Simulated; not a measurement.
# ReHg: from a guess to a relaxed structure

The task: take a trial cell of ReHg to zero force and stress.

Method: DFT PBE, scalar-relativistic, plane waves, PAW.

### Step 1. Starting point

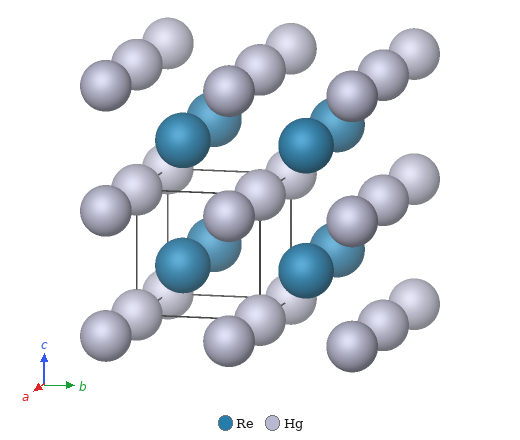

Start, viewed slightly off an axis; rhenium blue, mercury light grey. 2×2×2 cells are drawn. Atoms on the faces are drawn again on the opposite ones.

Coordinates:

```cif
data_structure
_symmetry_space_group_name_H-M 'P 1'
_symmetry_Int_Tables_number 1
_cell_length_a 3.6668
_cell_length_b 3.6668
_cell_length_c 3.6668
_cell_angle_alpha 90.000
_cell_angle_beta 90.000
_cell_angle_gamma 90.000
_cell_volume 49.30
loop_
_atom_site_label
_atom_site_type_symbol
_atom_site_fract_x
_atom_site_fract_y
_atom_site_fract_z
_atom_site_occupancy
Re1 Re 0.50000 0.50000 0.50000 1
Hg1 Hg 0.00000 0.00000 0.00000 1
```

Recipe of the guess: random cell by space group and Wyckoff sites (Pm-3m, No. 221). Its size is a rough estimate.

### Step 2. A first look at the guess

The input, input.yaml:

```yaml
crystal:
  lattice:
    - [3.66677482, 0.0, 0.0]
    - [0.0, 3.66677482, 0.0]
    - [0.0, 0.0, 3.66677482]
  atoms:
    - { symbol: Re, position: [0.5, 0.5, 0.5] }
    - { symbol: Hg, position: [0.0, 0.0, 0.0] }
basis:
  ecutwfc: 420
kpoints:
  mp_grid: { grid: [6, 6, 6] }
hamiltonian:
  xc: pbe
scf:
  occupations: { method: gaussian, width: 0.1 }
  lower_state_search: "off"
output:
  forces: true
  stress: true
  eigenvalues: true
```

Run with:

```
dft run input.yaml --threads 1 --pin off --max-ram 2048MiB --backend cpu --events-out ev --progress --plain --runs-dir out
```

Standard output (excerpt; [...] marks lines left out):

```text
[...]
SCF converged after 6 iterations
Free energy (F): -24677.091711 eV
[...]
E sigma→0 (E₀):  -24677.082644 eV
Entropy (-TS):   -0.018134 eV (-9.067 meV/atom)
Fermi energy:    13.207700 eV
[...]
--- Forces (eV/Å), atoms counted from 1 ---
  atom   1  Re     0.00000000    -0.00000000    -0.00000000
  atom   2  Hg    -0.00000000     0.00000000    -0.00000000
[...]
--- Stress (GPa, compression-positive) ---
      -26.868291       0.000000       0.000000
        0.000000     -26.868291       0.000000
        0.000000       0.000000     -26.868291
  P = ⅓ Tr σ = -26.8683 GPa (-268.683 kbar)
--- Band table (eV; the first three rows and the last of 20) ---
  k-point 0: bands = ["-101.3316", "-66.7926", "-49.7495", "-49.7495", "-49.7495", "-28.5955", "-28.5955", "-28.5955", "5.4894", "6.3995", "6.3995", "6.9826", "6.9826", "6.9826", "12.0039", "12.0039", "13.6698", "13.6698", "13.6698", "18.0673", "18.0673", "18.0673"]
[...]
```

It took 1.8 s on 1 thread of Arm Neoverse V1, shared host; peak memory 0.29 GiB.

The probe gives pressure -26.9 GPa, largest force 0.00 eV/Å, gap on this mesh none (metal). A guess like this is first relaxed loosely on the coarse mesh.

### Step 3. A loose first relaxation

Changes to input.yaml since step 2:

```diff
@@ -21 +21,6 @@
   eigenvalues: true
+relax:
+  adjacent_minimum: "off"
+  f_tol: 0.04
+  max_steps: 70
+  cell: { stress_tol: 0.4 }
```

Run with:

```
dft run input.yaml --threads 1 --pin off --max-ram 2048MiB --backend cpu --events-out ev --progress --plain --runs-dir out
```

Standard output:

```text
Warning: RAYON_NUM_THREADS=1 ignored (pool sized by the plan → 1); use --threads N
Engine: dft, aarch64-unknown-linux-gnu
Pseudopotentials: kind: paw
Pseudopotential: Re, paw, valence charge 15, recommended cutoff 420 eV (normal), Re.paw
Pseudopotential: Hg, paw, valence charge 20, recommended cutoff 420 eV (normal), Hg.paw
Functional definition: PBE
  parameter kappa = 0.804
  parameter beta = 0.06672455060314922
  exchange = pbe_x(kappa = kappa, mu = beta*pi^2/3)
  correlation = pbe_c(beta = beta)
Crystal: 2 atoms, lattice volume = 49.301 Å³
Basis set: ecut = 420 eV, 949 PW (Γ), exchange–correlation on 50×50×50 points (8 copies of the dense FFT grid, shifted against one another)
Bands: 22, of which v1, the nominal top of the filled ones, is band 18 counted from 1 (17 counted from 0)
Symmetry: 48 space group operations
Space group: Pm-3m (ITA 221), of the structure as read, at distance tolerance 3.7e-5 Å
k-points: 20 of 216
Non-local potential: Re, projectors of the file, l = 0: 3, l = 1: 2, l = 2: 2, l = 3: 1
Non-local potential: Hg, projectors of the file, l = 0: 3, l = 1: 2, l = 2: 2, l = 3: 1
PAW form: soft (Blöchl's): semilocal exchange-correlation on the pseudo side does not see the compensation charge
PAW one-centre angular grid: Re, 590 points (default); XC on 64 Gauss nodes
PAW one-centre angular grid: Hg, 590 points (default); XC on 64 Gauss nodes
Initial density: superposition of atomic densities (neutral atoms: chi_scale 0, normalization atom), corrected by the library's trained network
Initial wavefunctions: pseudopotential atomic-orbital guess
Functional: x = pbe(κ = 0.804, μ = 0.2195149727645171), c = pbe(β = 0.06672455060314922)
SCF iter   1: F=—  HF=-24677.091419 eV  |F-HF|=—  |Δ(HF+E_count)|=         —  Δρ=4.13e-3  dr2=5.85e-3  ethr=1.77e-3  ⟨swp⟩=4.8  Hψ=1645  notcnv=0
preconditioner: auto → Resta (q_TF=auto, 2.577 Å⁻¹)  ε∞=11.7  [insulator: Δε(μ)=0.127 eV  Ē_g=7.036 eV  σ=0.100 eV  W_gap=0.63  n_scr=18 (ndim 8)  ℏωp=23.1 eV  f_vac=0.000  D(μ)=3.61/eV (n_scr^D=32)  ε∞_Penn≈11.7]
SCF iter   2: F=—  HF=-24677.091756 eV  |F-HF|=—  |Δ(HF+E_count)|=   3.37e-4  Δρ=1.98e-3  dr2=1.04e-3  ethr=1.67e-5  ⟨swp⟩=2.1  Hψ=782  notcnv=0
SCF iter   3: F=—  HF=-24677.091735 eV  |F-HF|=—  |Δ(HF+E_count)|=   2.08e-5  Δρ=5.08e-4  dr2=7.44e-5  ethr=2.98e-6  ⟨swp⟩=2.2  Hψ=620  notcnv=0
SCF iter   4: F=—  HF=-24677.091712 eV  |F-HF|=—  |Δ(HF+E_count)|=   2.32e-5  Δρ=1.24e-4  dr2=9.22e-6  ethr=2.13e-7  ⟨swp⟩=2.4  Hψ=602  notcnv=0
SCF iter   5: F=—  HF=-24677.091711 eV  |F-HF|=—  |Δ(HF+E_count)|=   8.78e-7  Δρ=4.31e-5  dr2=5.10e-7  ethr=2.64e-8  ⟨swp⟩=2.0  Hψ=508  notcnv=0
SCF iter   6: F=-24677.091711 eV  HF=-24677.091711 eV  |F-HF|=1.60e-8  |Δ(HF+E_count)|=   2.41e-7  Δρ=9.77e-6  dr2=4.46e-8  ethr=2.86e-10  ⟨swp⟩=4.6  Hψ=1462  notcnv=0
SCF 1 converged in 6 iterations: F = -24677.091711 eV  dr2 = 4.46e-8
relax step   1: F+E_penalty+E_count = -24677.09171123 eV  Δ(F+E_penalty+E_count) = +0.000e0 eV  max|allowed force component| = 9.861e-29 eV/Å  Δτ_max = 0.0000 Å  P = -26.868 GPa  Ω = 49.301 Å³  (6 SCF iters, dr2 threshold 1.00e-7 eV, accepted)
Crystal: 2 atoms, lattice volume = 42.436 Å³
Basis set: ecut = 420 eV, 799 PW (Γ), exchange–correlation on 50×50×50 points (8 copies of the dense FFT grid, shifted against one another)
Initial density: handed on by an earlier stage of this run
Initial wavefunctions: those handed on with the density
iter 1 solved again at ethr=3.31e-4 eV; its pass at ethr=3.10e-3 eV (dr2=1.16e-1 eV) is discarded
SCF iter   1: F=—  HF=-24678.237748 eV  |F-HF|=—  |Δ(HF+E_count)|=         —  Δρ=1.25e-2  dr2=1.18e-1  ethr=3.31e-4  ⟨swp⟩=1.0  Hψ=2227  notcnv=0
preconditioner: auto → Kerker (q_TF=auto, 2.642 Å⁻¹)  [metal: Δε(μ)=0.061 eV  Ē_g=7.787 eV  σ=0.100 eV  W_gap=0.33  n_scr=18 (ndim 8)  ℏωp=24.8 eV  f_vac=0.000  D(μ)=3.59/eV (n_scr^D=32)]
SCF iter   2: F=—  HF=-24678.211397 eV  |F-HF|=—  |Δ(HF+E_count)|=   2.64e-2  Δρ=5.09e-3  dr2=1.98e-2  ethr=3.31e-4  ⟨swp⟩=2.1  Hψ=578  notcnv=0
preconditioner: auto → Resta (q_TF=auto, 2.642 Å⁻¹)  ε∞=10.9  [insulator: Δε(μ)=0.099 eV  Ē_g=7.887 eV  σ=0.100 eV  W_gap=0.52  n_scr=18 (ndim 8)  ℏωp=24.8 eV  f_vac=0.000  D(μ)=3.20/eV (n_scr^D=32)  ε∞_Penn≈10.9]
SCF iter   3: F=—  HF=-24678.205630 eV  |F-HF|=—  |Δ(HF+E_count)|=   5.77e-3  Δρ=1.93e-3  dr2=1.64e-3  ethr=5.67e-5  ⟨swp⟩=1.7  Hψ=649  notcnv=0
SCF iter   4: F=—  HF=-24678.205367 eV  |F-HF|=—  |Δ(HF+E_count)|=   2.64e-4  Δρ=3.96e-4  dr2=5.43e-5  ethr=4.69e-6  ⟨swp⟩=2.5  Hψ=742  notcnv=0  defer=1
SCF iter   5: F=—  HF=-24678.205390 eV  |F-HF|=—  |Δ(HF+E_count)|=   2.32e-5  Δρ=8.82e-5  dr2=2.74e-6  ethr=1.55e-7  ⟨swp⟩=2.1  Hψ=525  notcnv=0  defer=1
SCF iter   6: F=—  HF=-24678.205391 eV  |F-HF|=—  |Δ(HF+E_count)|=   7.53e-7  Δρ=2.59e-5  dr2=2.60e-7  ethr=5.71e-10  ⟨swp⟩=6.2  Hψ=1869  notcnv=0
SCF iter   7: F=-24678.205391 eV  HF=-24678.205391 eV  |F-HF|=4.25e-9  |Δ(HF+E_count)|=   1.90e-8  Δρ=4.39e-6  dr2=8.39e-9  ethr=5.71e-10  ⟨swp⟩=4.0  Hψ=1370  notcnv=0
SCF 2 converged in 7 iterations: F = -24678.205391 eV  dr2 = 8.39e-9
relax step   2: F+E_penalty+E_count = -24678.20539058 eV  Δ(F+E_penalty+E_count) = -1.114e0 eV  max|allowed force component| = 7.231e-30 eV/Å  Δτ_max = 0.0000 Å  P = -23.667 GPa  Ω = 42.436 Å³  energy of the carried Pulay correction = +2.676e-3 eV  (7 SCF iters, dr2 threshold 2.00e-7 eV, accepted)
Crystal: 2 atoms, lattice volume = 36.241 Å³
Basis set: ecut = 420 eV, 739 PW (Γ), exchange–correlation on 50×50×50 points (8 copies of the dense FFT grid, shifted against one another)
iter 1 solved again at ethr=5.53e-4 eV; its pass at ethr=3.10e-3 eV (dr2=1.94e-1 eV) is discarded
SCF iter   1: F=—  HF=-24678.944937 eV  |F-HF|=—  |Δ(HF+E_count)|=         —  Δρ=1.70e-2  dr2=1.95e-1  ethr=5.53e-4  ⟨swp⟩=1.0  Hψ=2231  notcnv=0
preconditioner: auto → Kerker (q_TF=auto, 2.713 Å⁻¹)  [metal: Δε(μ)=0.024 eV  Ē_g=8.911 eV  σ=0.100 eV  W_gap=0.14  n_scr=18 (ndim 8)  ℏωp=26.9 eV  f_vac=0.000  D(μ)=3.99/eV (n_scr^D=56)]
SCF iter   2: F=—  HF=-24678.902176 eV  |F-HF|=—  |Δ(HF+E_count)|=   4.28e-2  Δρ=6.58e-3  dr2=2.90e-2  ethr=5.53e-4  ⟨swp⟩=2.5  Hψ=641  notcnv=0
SCF iter   3: F=—  HF=-24678.894527 eV  |F-HF|=—  |Δ(HF+E_count)|=   7.65e-3  Δρ=2.75e-3  dr2=2.43e-3  ethr=8.27e-5  ⟨swp⟩=1.0  Hψ=600  notcnv=0
SCF iter   4: F=—  HF=-24678.894098 eV  |F-HF|=—  |Δ(HF+E_count)|=   4.29e-4  Δρ=4.55e-4  dr2=4.53e-5  ethr=6.93e-6  ⟨swp⟩=2.9  Hψ=836  notcnv=0  defer=2
SCF iter   5: F=—  HF=-24678.894107 eV  |F-HF|=—  |Δ(HF+E_count)|=   9.20e-6  Δρ=1.26e-4  dr2=5.65e-6  ethr=1.30e-7  ⟨swp⟩=2.0  Hψ=711  notcnv=0  defer=1
SCF iter   6: F=-24678.894106 eV  HF=-24678.894106 eV  |F-HF|=5.48e-8  |Δ(HF+E_count)|=   8.37e-7  Δρ=2.17e-5  dr2=1.77e-7  ethr=5.71e-10  ⟨swp⟩=4.5  Hψ=2055  notcnv=0
SCF 3 converged in 6 iterations: F = -24678.894106 eV  dr2 = 1.77e-7
relax step   3: F+E_penalty+E_count = -24678.89410622 eV  Δ(F+E_penalty+E_count) = -6.887e-1 eV  max|allowed force component| = 3.063e-29 eV/Å  Δτ_max = 0.0000 Å  P = -8.813 GPa  Ω = 36.241 Å³  energy of the carried Pulay correction = +5.463e-3 eV  (6 SCF iters, dr2 threshold 2.00e-7 eV, accepted)
Crystal: 2 atoms, lattice volume = 33.360 Å³
Basis set: ecut = 420 eV, 619 PW (Γ), exchange–correlation on 50×50×50 points (8 copies of the dense FFT grid, shifted against one another)
iter 1 solved again at ethr=2.08e-4 eV; its pass at ethr=3.10e-3 eV (dr2=7.27e-2 eV) is discarded
SCF iter   1: F=—  HF=-24678.944473 eV  |F-HF|=—  |Δ(HF+E_count)|=         —  Δρ=1.07e-2  dr2=7.33e-2  ethr=2.08e-4  ⟨swp⟩=1.0  Hψ=2235  notcnv=0
preconditioner: auto → none  [metal: Δε(μ)=0.024 eV  Ē_g=9.717 eV  σ=0.100 eV  W_gap=0.13  n_scr=6 (ndim 8)  ℏωp=28.0 eV  f_vac=0.000  D(μ)=3.85/eV (n_scr^D=56)]
SCF iter   2: F=—  HF=-24678.926727 eV  |F-HF|=—  |Δ(HF+E_count)|=   1.77e-2  Δρ=2.76e-3  dr2=3.55e-3  ethr=2.08e-4  ⟨swp⟩=2.1  Hψ=645  notcnv=0
SCF iter   3: F=—  HF=-24678.925683 eV  |F-HF|=—  |Δ(HF+E_count)|=   1.04e-3  Δρ=7.55e-4  dr2=2.00e-4  ethr=1.01e-5  ⟨swp⟩=1.1  Hψ=594  notcnv=0
SCF iter   4: F=—  HF=-24678.925634 eV  |F-HF|=—  |Δ(HF+E_count)|=   4.82e-5  Δρ=1.29e-4  dr2=1.83e-6  ethr=5.71e-7  ⟨swp⟩=2.2  Hψ=637  notcnv=0
SCF iter   5: F=—  HF=-24678.925647 eV  |F-HF|=—  |Δ(HF+E_count)|=   1.22e-5  Δρ=2.13e-5  dr2=9.09e-8  ethr=5.24e-9  ⟨swp⟩=2.3  Hψ=665  notcnv=0
SCF iter   6: F=-24678.925647 eV  HF=-24678.925647 eV  |F-HF|=3.27e-11  |Δ(HF+E_count)|=   2.13e-8  Δρ=1.75e-6  dr2=3.29e-10  ethr=2.60e-10  ⟨swp⟩=3.2  Hψ=1499  notcnv=0
SCF 4 converged in 6 iterations: F = -24678.925647 eV  dr2 = 3.29e-10
relax step   4: F+E_penalty+E_count = -24678.92564658 eV  Δ(F+E_penalty+E_count) = -3.154e-2 eV  max|allowed force component| = 1.413e-30 eV/Å  Δτ_max = 0.0000 Å  P = +6.817 GPa  Ω = 33.360 Å³  energy of the carried Pulay correction = +6.901e-3 eV  (6 SCF iters, dr2 threshold 2.00e-7 eV, accepted)
Crystal: 2 atoms, lattice volume = 34.442 Å³
Basis set: ecut = 420 eV, 691 PW (Γ), exchange–correlation on 50×50×50 points (8 copies of the dense FFT grid, shifted against one another)
iter 1 solved again at ethr=3.51e-5 eV; its pass at ethr=3.10e-3 eV (dr2=1.23e-2 eV) is discarded
SCF iter   1: F=—  HF=-24678.950487 eV  |F-HF|=—  |Δ(HF+E_count)|=         —  Δρ=4.26e-3  dr2=1.25e-2  ethr=3.51e-5  ⟨swp⟩=1.0  Hψ=2185  notcnv=0
preconditioner: auto → Kerker (q_TF=auto, 2.736 Å⁻¹)  [metal: Δε(μ)=0.085 eV  Ē_g=9.643 eV  σ=0.100 eV  W_gap=0.42  n_scr=18 (ndim 8)  ℏωp=27.6 eV  f_vac=0.000  D(μ)=3.25/eV (n_scr^D=32)]
SCF iter   2: F=—  HF=-24678.947787 eV  |F-HF|=—  |Δ(HF+E_count)|=   2.70e-3  Δρ=1.67e-3  dr2=1.85e-3  ethr=3.51e-5  ⟨swp⟩=1.6  Hψ=521  notcnv=0
SCF iter   3: F=—  HF=-24678.947318 eV  |F-HF|=—  |Δ(HF+E_count)|=   4.68e-4  Δρ=7.03e-4  dr2=1.34e-4  ethr=5.28e-6  ⟨swp⟩=2.2  Hψ=585  notcnv=0
SCF iter   4: F=—  HF=-24678.947289 eV  |F-HF|=—  |Δ(HF+E_count)|=   2.90e-5  Δρ=8.61e-5  dr2=2.04e-6  ethr=3.84e-7  ⟨swp⟩=2.9  Hψ=778  notcnv=0
SCF iter   5: F=-24678.947289 eV  HF=-24678.947289 eV  |F-HF|=1.30e-8  |Δ(HF+E_count)|=   1.18e-7  Δρ=2.07e-5  dr2=1.09e-7  ethr=5.71e-10  ⟨swp⟩=5.5  Hψ=1843  notcnv=0
SCF 5 converged in 5 iterations: F = -24678.947289 eV  dr2 = 1.09e-7
relax step   5: F+E_penalty+E_count = -24678.94728937 eV  Δ(F+E_penalty+E_count) = -2.164e-2 eV  max|allowed force component| = 1.262e-29 eV/Å  Δτ_max = 0.0000 Å  P = -0.024 GPa  Ω = 34.442 Å³  energy of the carried Pulay correction = +6.349e-3 eV  (5 SCF iters, dr2 threshold 2.00e-7 eV, accepted)
Basis set: ecut = 420 eV, 691 PW (Γ), exchange–correlation on 48×48×48 points (8 copies of the dense FFT grid, shifted against one another)
Initial wavefunctions: pseudopotential atomic-orbital guess (no wavefunctions were taken with the density)
iter 1 solved again at ethr=8.70e-8 eV; its pass at ethr=3.10e-3 eV (dr2=3.05e-5 eV) is discarded
SCF iter   1: F=—  HF=-24678.943065 eV  |F-HF|=—  |Δ(HF+E_count)|=         —  Δρ=8.11e-4  dr2=3.04e-5  ethr=8.70e-8  ⟨swp⟩=3.0  Hψ=2819  notcnv=0
preconditioner: auto → Kerker (q_TF=auto, 2.736 Å⁻¹)  [metal: Δε(μ)=0.099 eV  Ē_g=9.590 eV  σ=0.100 eV  W_gap=0.47  n_scr=18 (ndim 8)  ℏωp=27.6 eV  f_vac=0.000  D(μ)=3.42/eV (n_scr^D=32)]
SCF iter   2: F=—  HF=-24678.943076 eV  |F-HF|=—  |Δ(HF+E_count)|=   1.09e-5  Δρ=4.24e-4  dr2=7.96e-6  ethr=8.67e-8  ⟨swp⟩=2.0  Hψ=703  notcnv=0
SCF iter   3: F=—  HF=-24678.943094 eV  |F-HF|=—  |Δ(HF+E_count)|=   1.75e-5  Δρ=3.82e-5  dr2=7.62e-8  ethr=2.28e-8  ⟨swp⟩=2.9  Hψ=909  notcnv=0
SCF iter   4: F=—  HF=-24678.943080 eV  |F-HF|=—  |Δ(HF+E_count)|=   1.40e-5  Δρ=6.20e-6  dr2=4.50e-9  ethr=2.18e-10  ⟨swp⟩=2.5  Hψ=711  notcnv=0
SCF iter   5: F=-24678.943080 eV  HF=-24678.943080 eV  |F-HF|=0.00e0  |Δ(HF+E_count)|=   1.14e-9  Δρ=9.60e-7  dr2=1.96e-10  ethr=3.66e-12  ⟨swp⟩=3.9  Hψ=1328  notcnv=0
SCF 6 converged in 5 iterations: F = -24678.943080 eV  dr2 = 1.96e-10
relax step   6: F+E_penalty+E_count = -24678.94307970 eV  Δ(F+E_penalty+E_count) = +4.210e-3 eV  max|allowed force component| = 3.839e-29 eV/Å  Δτ_max = 0.0000 Å  P = -0.082 GPa  Ω = 34.442 Å³  stress off target by 8.20e-2 GPa  SCF on the basis re-selected at this cell (its energy is not comparable with the rows above)  (5 SCF iters)
basis re-selected at this cell: Δ(F+E_penalty+E_count) = +4.210e-3 eV, ΔP = -0.058 GPa vs the last step (what re-selecting the basis moved, of the pressure what is left beyond the Pulay correction that the steps carried, after the strain that the cell walked since its last selection, with what the two solves' SCF thresholds leave and, on support functions, any second-order correction that the steps lacked; it is no measure of the basis error at this ecutwfc). The dense FFT grid was sized anew with the basis: this SCF ran on 24×24×24 points, the steps before it on 25×25×25, so part of this shift can come from that change (see relax.cell in the input reference). This SCF's stress stands 8.20e-2 GPa from its target on what of the cell is left free (relax.cell.stress_tol is 4.00e-1 GPa) and its largest allowed force component is 3.84e-29 eV/Å (relax.f_tol is 4.00e-2 eV/Å): within both
SCF converged after 5 iterations
Free energy (F): -24678.943080 eV
Harris-Foulkes:  -24678.943080 eV  (|F-HF|=0.00e0)
Internal energy: -24678.925970 eV  (E = F + TS)
E sigma→0 (E₀):  -24678.934525 eV
Entropy (-TS):   -0.017109 eV (-8.555 meV/atom)
Fermi energy:    21.291401 eV
--- Per-component energies (eV) ---
  E_band       = -390.116603
  E_kinetic    = 1141.338367
  E_local      = -2948.527896  (includes V_loc(G=0)·N_el)
  E_nonlocal   = 120.976996
  E_hartree    = 1220.819778
  E_xc         = -623.397267
  E_vxc        = -565.505259  (∫ρ·V_xc dr)
  E_paw        = -18601.241711  (= ΣΔE_a)
  E_vpaw       = -580.038834  (= ΣTr[D̂ρ^β])
  E_aug_tail   = 0.000888  (compensation charges beyond the density's cutoff)
  E_ewald      = -4988.895125
  E_smearing   = -0.017109  (= −TS)
  E_closure    = -0.000000  (closes the sum)
  Σ components = -24678.943080   (vs F -24678.943080, Δ=0.00e0)
--- Forces (eV/Å), atoms counted from 1 ---
  atom   1  Re    -0.00000000    -0.00000000     0.00000000
  atom   2  Hg    -0.00000000     0.00000000     0.00000000
  max |Σ_I F_I| component: 7.47e-29 eV/Å
--- Stress (GPa, compression-positive) ---
       -0.081977      -0.000000       0.000000
       -0.000000      -0.081977      -0.000000
        0.000000      -0.000000      -0.081977
  P = ⅓ Tr σ = -0.0820 GPa (-0.820 kbar)
--- Band table (eV; the first three rows and the last of 20) ---
  k-point 0: bands = ["-94.4276", "-58.8394", "-42.8425", "-42.8425", "-42.8425", "-20.6749", "-20.6749", "-20.6749", "10.5553", "12.3813", "12.3813", "13.8003", "13.8003", "13.8003", "19.3671", "19.3671", "22.1429", "22.1429", "22.1429", "26.7737", "26.7737", "26.7737"]
  k-point 1: bands = ["-94.4275", "-58.8385", "-42.8465", "-42.8422", "-42.8422", "-20.7052", "-20.6731", "-20.6731", "11.0756", "12.5016", "12.6483", "13.7431", "13.7431", "13.8617", "19.1303", "19.4112", "21.2704", "21.2704", "21.9891", "24.5353", "28.3098", "28.3098"]
  k-point 2: bands = ["-94.4273", "-58.8367", "-42.8545", "-42.8415", "-42.8415", "-20.7654", "-20.6697", "-20.6697", "12.3081", "12.7668", "13.4698", "13.6343", "13.6343", "13.9898", "18.3473", "18.6360", "20.1389", "20.1389", "21.6808", "22.9163", "31.4176", "31.4176"]
  k-point 19: bands = ["-94.4266", "-58.8285", "-42.8564", "-42.8564", "-42.8564", "-20.7713", "-20.7713", "-20.7713", "12.9468", "12.9468", "12.9468", "14.6951", "14.6951", "17.1685", "17.1685", "17.1685", "21.4379", "22.9137", "22.9137", "26.4667", "27.5411", "27.5411"]
--- Relaxed structure (5 steps of the walk, 5 accepted, 1 SCFs on fresh bases) ---
  F+E_penalty+E_count = -24678.94307970 eV   max|allowed force component| = 3.839e-29 eV/Å   (the final SCF, on the basis selected at the relaxed cell)
  cell:  # Å, volume = 34.4419 Å³
    - [3.2535866180050688, -2.5839560087195417e-33, 1.2839532962581573e-33]
    - [-2.5839560087195417e-33, 3.2535866180050688, 0.0]
    - [-2.5679065925163143e-34, 0.0, 3.2535866180050688]
  atoms:
    - { symbol: Re, position: [0.49999999999999994, 0.49999999999999994, 0.49999999999999994] }
    - { symbol: Hg, position: [3.4140478357880218e-34, 8.753968809670823e-36, 4.777012951141683e-47] }
```

Wall time 8.2 s (1 thread of Arm Neoverse V1, shared host); peak memory 0.31 GiB.

Step by step:

```csv
step,E - E(step 1) (eV/cell),largest force component (eV/Å),pressure (GPa),volume (Å³)
1,0.0000,0.0000,-26.87,49.30
2,-1.1137,0.0000,-23.67,42.44
3,-1.8024,0.0000,-8.81,36.24
4,-1.8339,0.0000,6.82,33.36
5,-1.8556,0.0000,-0.02,34.44
6,-1.8514,0.0000,-0.08,34.44
```

Step 1 is the start. Step 6 repeats the geometry before it on a plane-wave basis chosen anew for that cell, so its energy need not be comparable with the rows above.

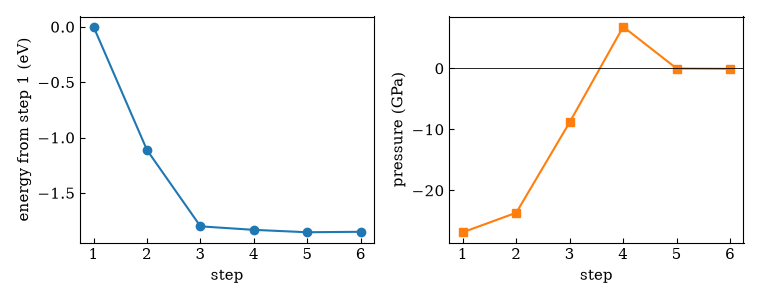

Energy and pressure along the relaxation.

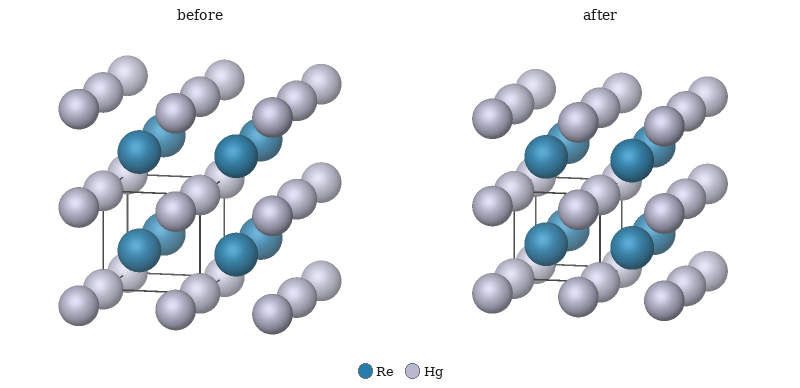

Before and after, at one scale.

|  | before | after | change |
| --- | --- | --- | --- |
| a (Å) | 3.667 | 3.254 | -11.3 % |
| b (Å) | 3.667 | 3.254 | -11.3 % |
| c (Å) | 3.667 | 3.254 | -11.3 % |
| volume (Å³/atom) | 24.65 | 17.22 | -30.1 % |
| shortest distance (Å) | 3.176 | 2.818 | -11.3 % |
| space group (0.01 Å) | Pm-3m | Pm-3m | same |

The run keeps the 48 symmetry operations of the start, so it could not have lowered the symmetry.

(Continued in part 2 of 2.)
